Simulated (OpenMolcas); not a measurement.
# Single-point calculation of BH$_{3}$S (charge +1)

BH$_{3}$S, charge +1, multiplicity 2, computed with NEVPT2/STO-3G (OpenMolcas 26.06).

The geometry is that of the parent species in another charge or spin state. The geometry comes from this level: PBE0-D4/def2-TZVP.

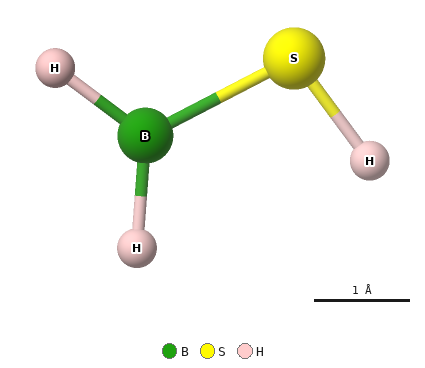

Figure 1. The structure as given in the input (ball-and-stick view, seen on its broad side). Bond lengths as drawn: B–H 1.19 Å, B–S 1.76 Å and H–S 1.34 Å.

Input:
```
>>> EXPORT MOLCAS_PRINT=2

&GATEWAY
  BASLIB
  $CurrDir
  COORD
  coord.xyz
  BASIS
  STO-3G
  GROUP
  NoSym

&SEWARD

&RASSCF
  FILEORB
  $CurrDir/step2.RasOrb
  SPIN
  2
  NACTEL
  3 0 0
  INACTIVE
  10
  RAS2
  3
  ORBLISTING
  Nothing
  ORBAPPEAR
  Compact

&CASPT2
  SC-NEVPT2
  FROZEN
  6
```

File coord.xyz:
```
5

B     -0.392100    -0.421000     0.088100
S      0.161700     1.236900    -0.154300
H     -1.562900    -0.556400     0.264200
H      0.367100    -1.337600     0.074200
H      1.476100     1.004400    -0.313600
```

Launched with:
```bash
export MOLCAS_MEM=1860
pymolcas step4.inp > step4.log
```

Log:
```
--- Start Module: gateway ---

                                              &GATEWAY

                       available to each process: 1.9 GB of memory, 1 thread

 Basis Set     1 Label: B.STO-3G
 Basis set is read from library:.
 basistype.tbl is not found

 Basis Set     2 Label: S.STO-3G
 Basis set is read from library:.
 basistype.tbl is not found

 Basis Set     3 Label: H.STO-3G
 Basis set is read from library:.
 basistype.tbl is not found

++    Symmetry information:
      ---------------------

                    Character Table for C1

                             E
                    a        1  x, y, xy, Rz, z, xz, Ry, yz, Rx, I
--

++    Basis set information:
      ----------------------

      Basis set label: B.STO-3G.........

      Electronic valence basis set:
      ------------------
      Associated Effective Charge   5.000000 au
      Associated Actual Charge      5.000000 au
      Nuclear Model: Point charge

      Shell  nPrim  nBasis  Cartesian Spherical Contaminant
         s       6       2        X
         p       3       1        X

      Basis set label: S.STO-3G.........

      Electronic valence basis set:
      ------------------
      Associated Effective Charge  16.000000 au
      Associated Actual Charge     16.000000 au
      Nuclear Model: Point charge

      Shell  nPrim  nBasis  Cartesian Spherical Contaminant
         s       9       3        X
         p       6       2        X

      Basis set label: H.STO-3G.........

      Electronic valence basis set:
      ------------------
      Associated Effective Charge   1.000000 au
      Associated Actual Charge      1.000000 au
      Nuclear Model: Point charge

      Shell  nPrim  nBasis  Cartesian Spherical Contaminant
         s       3       1        X
--

++    Molecular structure info:
      -------------------------

                    ************************************************
                    **** Cartesian Coordinates / bohr, angstrom ****
                    ************************************************

     Center  Label                x              y              z                     x              y              z
        1      B1              -0.740962      -0.795575       0.166485             -0.392100      -0.421000       0.088100
        2      S2               0.305569       2.337402      -0.291585              0.161700       1.236900      -0.154300
        3      H3              -2.953453      -1.051444       0.499266             -1.562900      -0.556400       0.264200
        4      H4               0.693718      -2.527698       0.140218              0.367100      -1.337600       0.074200
        5      H5               2.789425       1.898041      -0.592618              1.476100       1.004400      -0.313600

                    ***************************************
                    *    InterNuclear Distances / bohr    *
                    ***************************************

               1 B1            2 S2            3 H3            4 H4            5 H5
    1 B1       0.000000
    2 S2       3.334756        0.000000
    3 H3       2.251961        4.767698        0.000000
    4 H4       2.249277        4.899624        3.950962        0.000000
    5 H5       4.505045        2.540315        6.547695        4.951383        0.000000

                    *******************************************
                    *    InterNuclear Distances / angstrom    *
                    *******************************************

               1 B1            2 S2            3 H3            4 H4            5 H5
    1 B1       0.000000
    2 S2       1.764677        0.000000
    3 H3       1.191687        2.522957        0.000000
    4 H4       1.190266        2.592769        2.090759        0.000000
    5 H5       2.383967        1.344277        3.464891        2.620159        0.000000

                    **************************************
                    *    Valence Bond Angles / degree    *
                    **************************************
                          Atom centers                 Phi
                      3 H3       1 B1       4 H4       122.74
--

            Nuclear Potential Energy             43.07054895 au

--- Stop Module: gateway /rc=_RC_ALL_IS_WELL_ ---

--- Start Module: seward ---

                                              &SEWARD

                       available to each process: 1.9 GB of memory, 1 thread

               SEWARD will generate:
                  Multipole Moment integrals up to order  2
                  Kinetic Energy integrals
                  Nuclear Attraction integrals (point charge)
                  One-Electron Hamiltonian integrals
                  Velocity integrals
                  Orbital angular momentum around (  0.0466   1.3972  -0.1618 )
                  Velocity quadrupole around (  0.0466   1.3972  -0.1618 )
                  Two-Electron Repulsion integrals

                   Integrals are discarded if absolute value <: 1.00E-14
                   Integral cutoff threshold is set to       <: 1.00E-16

            Nuclear Potential Energy             43.07054895 au

      Basis set specifications :
      Symmetry species         a
      Basis functions           17

--- Stop Module: seward /rc=_RC_ALL_IS_WELL_ ---
--- Module seward spent 1 second ---

--- Start Module: rasscf ---

                                              &RASSCF

                       available to each process: 1.9 GB of memory, 1 thread

      Header of the ONEINT file:
      --------------------------

      OrdInt status: non-squared

      Cartesian coordinates in angstrom:
      -----------------------------------------------------
      No.  Label        X            Y            Z
      -----------------------------------------------------
       1   B1        -0.39210000  -0.42100000   0.08810000
       2   S2         0.16170000   1.23690000  -0.15430000
       3   H3        -1.56290000  -0.55640000   0.26420000
       4   H4         0.36710000  -1.33760000   0.07420000
       5   H5         1.47610000   1.00440000  -0.31360000
      -----------------------------------------------------
      Nuclear repulsion energy =   43.07054895

++    Wave function specifications:
      -----------------------------

      Number of closed shell electrons          20
      Number of electrons in active shells       3
      Max number of holes in RAS1 space          0
      Max nr of electrons in RAS3 space          0
      Number of inactive orbitals               10
      Number of active orbitals                  3
      Number of secondary orbitals               4
      Spin quantum number                      0.5
      State symmetry                             1
--

++    Orbital specifications:
      -----------------------

      Symmetry species                           1
                                                 a
      Frozen orbitals                            0
      Inactive orbitals                         10
      Active orbitals                            3
      RAS1 orbitals                              0
      RAS2 orbitals                              3
      RAS3 orbitals                              0
      Secondary orbitals                         4
      Deleted orbitals                           0
      Number of basis functions                 17
--

++    CI expansion specifications:
      ----------------------------

      Number of CSFs                             8
      Number of determinants                     9
      Number of root(s) required                 1
      Root chosen for geometry opt.              1
      CI root used                               1

      highest root included in the CI            1
      max. size of the explicit Hamiltonian      8
--

++    Optimization specifications:
      ----------------------------

      RASSCF algorithm: Conventional
      Maximum number of macro iterations       200
      Maximum number of SX iterations          100
      Threshold for RASSCF energy            1.000E-08
      Threshold for max MO rotation          1.000E-01
      Threshold for max BLB element          1.000E-04
      Level shift parameter                  5.000E-01
      Make Quasi-Newton update
--

      The MO-coefficients are taken from the file:
      step2.RasOrb
      Title: RASSCF average (pseudo-natural) orbitals

      Total molecular charge    1.00

      ************************************************************************************************************************
      *                                            Wave function control section                                             *
      ************************************************************************************************************************

                                         RASSCF iterations: Energy and convergence statistics
                                         ----------------------------------------------------

          iter iter root      energy       change     param      element    value   shift minimum  type update hh:mm:ss
 Nr of preliminary CI iterations:   1
        1   1    3    1  -419.03044537    0.00E+00   4.52E-05    8  16 1 -4.68E-06   0.30   0.00    SX    NO    0:00:00
        2   1    3    1  -419.03044537   -2.29E-10   3.36E-05   11  15 1  1.75E-06   0.30   0.00    SX    NO    0:00:00
        3   1    3    1  -419.03044537   -1.14E-10  -3.06E-05   10  13 1 -1.03E-06   0.30   0.00    SX    NO    0:00:00
        4   1    2    1  -419.03044537   -7.55E-11  -2.94E-05   10  13 1 -8.21E-07   0.30   0.00    SX    NO    0:00:00
      Convergence after  4 iterations
        5   1    2    1  -419.03044537   -5.81E-11  -2.94E-05   10  13 1 -6.55E-07   0.30   0.00    SX    NO    0:00:00

      ************************************************************************************************************************
                                                      Wave function printout:
                       occupation of active orbitals, and spin coupling of open shells (u,d: Spin up or down)
      ************************************************************************************************************************

      Note: transformation to natural orbitals
      has been made, which may change the order of the CSFs.

      printout of CI-coefficients larger than  0.05 for root  1
      energy=    -419.030445
      conf/sym  111     Coeff  Weight
             1  2u0   0.99796 0.99593
             8  0u2   0.06065 0.00368

      Natural orbitals and occupation numbers for root  1
      sym 1:   1.991866   1.000387   0.007747

      ************************************************************************************************************************
      *                                                    Final results                                                     *
      ************************************************************************************************************************

++    Final optimization conditions:
      ------------------------------

      Average CI energy                            -419.03044537
      RASSCF energy for state  1                   -419.03044537
      Super-CI energy                                -0.00000000
      RASSCF energy change                           -0.00000000
      Max change in MO coefficients              -4.662E-05
      Max non-diagonal density matrix element    -2.937E-05
      Maximum BLB matrix element                 -6.551E-07
      (orbital pair  10,  13 in symmetry   1)
      Norm of electronic gradient            1.212E-06
--

      Final state energy(ies):
      ------------------------

::    RASSCF root number  1 Total energy:   -419.03044537
      Von Neumann Entropy (Root   1) =  0.53680

      Mulliken population analysis for root number:  1
      -----------------------------------------------

++    Molecular charges:
      ------------------

      Mulliken charges per centre
      ---------------------------

                B1      S2      H3      H4      H5
      Total    4.8127 15.4081  0.9568  0.9592  0.8632

      N-E      0.1873  0.5919  0.0432  0.0408  0.1368

      Total electronic charge=   23.000000

      Total            charge=    1.000000
--

      Expectation values of various properties for root number:  1
      -----------------------------------------------------------

++    Molecular properties:
      ---------------------

      Charge (e):
                      =    1.0000
      Dipole Moment (debye):
      Origin of the operator (angstrom)=    0.0247    0.7394   -0.0856
                   X=  1.4769E+00               Y= -4.0857E-01               Z= -1.6438E-01           Total=  1.5412E+00
      Center of Charge (angstrom)
                     X=    0.33217137               Y=    0.65431265               Z=   -0.11983178
      Quadrupole Moment (debye*angstrom):
      Origin of the operator (angstrom)=    0.0247    0.7394   -0.0856
                  XX= -1.4588E+01              XY=  1.1252E+00              XZ= -1.7630E-01              YY= -1.6049E+01
                  YZ= -5.6300E-02              ZZ= -1.5019E+01
      In traceless form (debye*angstrom)
                  XX=  9.4595E-01              XY=  1.6878E+00              XZ= -2.6445E-01              YY= -1.2455E+00
                  YZ= -8.4450E-02              ZZ=  2.9956E-01
--

      Mulliken spin population analysis for root number:  1
      ---------------------------------------------------

++    Molecular charges:
      ------------------

      Mulliken spin population per centre
      ---------------------------

                B1      S2      H3      H4      H5
      Total    0.0427  0.9573  0.0000  0.0000  0.0000

      Total electronic spin=    1.000000
--

      Average orbitals are written to the RASORB file
      Natural orbitals for root   1 are written to the RASORB.1 file
      Spin density orbitals for root   1 are written to the SPDORB.1 file

--- Stop Module: rasscf /rc=_RC_ALL_IS_WELL_ ---
--- Module rasscf spent 1 second ---

--- Start Module: caspt2 ---

                                              &CASPT2

                       available to each process: 1.9 GB of memory, 1 thread

 ###############################################################################
 ###    WARNING: User changed nr of frozen orbitals.                         ###
 ###############################################################################

++    Wave function specifications:
      -----------------------------

      Number of closed shell electrons           8
      Number of electrons in active shells       3
      Max number of holes in RAS1 space          0
      Max number of electrons in RAS3 space      0
      Number of inactive orbitals                4
      Number of active orbitals                  3
      Number of secondary orbitals               4
      Spin quantum number                      0.5
      State symmetry                             1
      Number of CSFs                             8
      Number of CASSCF root(s) available         1
      NEVPT2 state passed to geometry opt.       1
      A file JOBMIX will be created
      This is a CASSCF or RASSCF reference function
--

++    Orbital specifications:
      -----------------------

      Symmetry species                           1
                                                 a
      Frozen orbitals                            6
      Inactive orbitals                          4
      Active orbitals                            3
      Secondary orbitals                         4
      Deleted orbitals                           0
      Number of basis functions                 17
--

++    NEVPT2 specifications:
      ----------------------

      Type of calculation                        SS-NEVPT2
      Internal contraction for energies          partially and strongly contracted
                                                 (PC-NEVPT2 and SC-NEVPT2)
      Denominator threshold for SC-NEVPT2        1.00E-09
      Fock operator                              state-specific
      0th-order Hamiltonian                      DYALL
      IPEA shift                                 0.00
      Real shift                                 0.00
      Imaginary shift                            0.00
      The input orbitals will be transformed to quasi-canonical
--

--------------------------------------------------------------------------------
 Estimated memory requirements:
  POLY3 :                   250248
  RHS:                      250989
  SIGMA :                   251152
  PRPCTL:                        0
 Available workspace:    232490996

++ NEVPT2 computation for group   1

********************************************************************************
 Multi-State initialization phase begins for group   1
--------------------------------------------------------------------------------
********************************************************************************
 Compute H0 matrices for state    1
--------------------------------------------------------------------------------
--------------------------------------------------------------------------------
 H0 matrices have been computed.

********************************************************************************
  NEVPT2 EQUATION SOLUTION
--------------------------------------------------------------------------------

  Total nr of NEVPT2 parameters:
   Before reduction:        1180
   After  reduction:         894

 Variance of |WF0>:       0.1148662431
-----------------------------------------------------------------------------------------------------------------------------

  FINAL PC-NEVPT2 RESULT:

      Reference energy:        -419.0304453714
      E2 (Non-variational):      -0.0511054470
      E2 (Variational):          -0.0511054470
      Total energy:            -419.0815508184
      Residual norm:              0.0000000000
      Reference weight:           0.97674

      Contributions to the PC-NEVPT2 correlation energy
      Active & Virtual Only:         -0.0036986227
      One Inactive Excited:          -0.0159377830
      Two Inactive Excited:          -0.0314690412

  FINAL SC-NEVPT2 RESULT:

      Reference energy:        -419.0304453714
      E2 (Non-variational):      -0.0510462290
      E2 (Variational):          -0.0510462290
      Total energy:            -419.0814916004
      Residual norm:              0.0000000000
      Reference weight:           0.97685

      Contributions to the SC-NEVPT2 correlation energy
      Active & Virtual only:         -0.0036960392
      One Inactive Excited:          -0.0158831500
      Two Inactive Excited:          -0.0314670399

   (Skip denominator check etc. with SC-NEVPT2 wavefunction)

   (Skipping property calculation,
    use PROP keyword to activate)
--

  Total SC-NEVPT2 energies:
::    SC-NEVPT2 Root  1     Total energy:   -419.08149160

  A NEW JOBIPH FILE NAMED 'JOBMIX' IS PREPARED.
********************************************************************************
--- Stop Module: caspt2 /rc=_RC_ALL_IS_WELL_ ---

.##################.
.# Happy landing! #.
.##################.

    Timing: Wall=2.78 User=2.00 System=0.69
```

Summary:

- outcome: converged
- total energy: −419.081492 hartree
- basis functions: 17
- hardware: 1 thread of AMD EPYC (Zen 3), 64 GiB of memory available, shared host
- wall time: 3.3 s
- peak memory: 0.37 GiB
